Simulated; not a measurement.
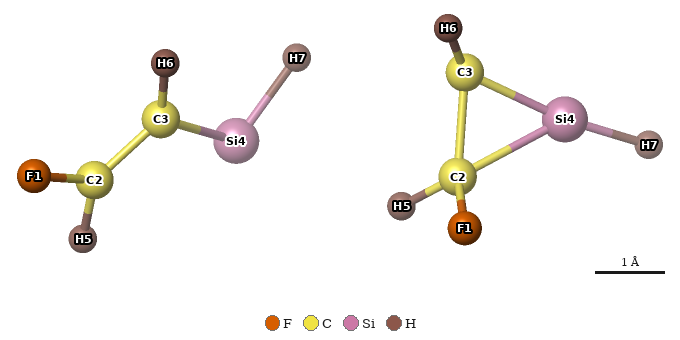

Two geometries of C2H3FSi, drawn at one scale. One is the start of a relaxation, the other its converged end. Style: ball-and-stick. Shown at a tilt.

Method: RKS PBE0-D4/def2-TZVP. Set-up: force threshold 0.005 eV/Å; at most 200 steps.

Question: Which one is relaxed?

Answer: The left one is the relaxed one. After 26 accepted moves (28 points after the start) the energy has fallen by 175.8 kJ/mol. The largest force component goes from 2.4 to 0.0043 eV/Å. The line search rejected the trial steps at points 12, 23 of the run, counted from 0. The largest move after the best rigid fit is that of F1, 1.54 Å. Largest moves by element: F 1.54 Å, H 1.30 Å, C 0.87 Å, Si 0.80 Å. Near-neighbour distances that change, for instance: C2–Si4 1.893 → 2.708 Å, C2–C3 1.536 → 1.334 Å, C3–Si4 1.765 → 1.861 Å, Si4–H7 1.440 → 1.526 Å. Bonds break, among them: C2–Si4 (1.89 → 2.71 Å). Bond angles that change, for instance: C3–Si4–H7 171.7° → 95.2°, C2–C3–Si4 69.6° → 114.9°, C2–C3–H6 128.2° → 117.7°. Cost: 120 s on 2 threads of Intel Xeon Platinum 8259CL @ 2.50GHz, on a shared host.
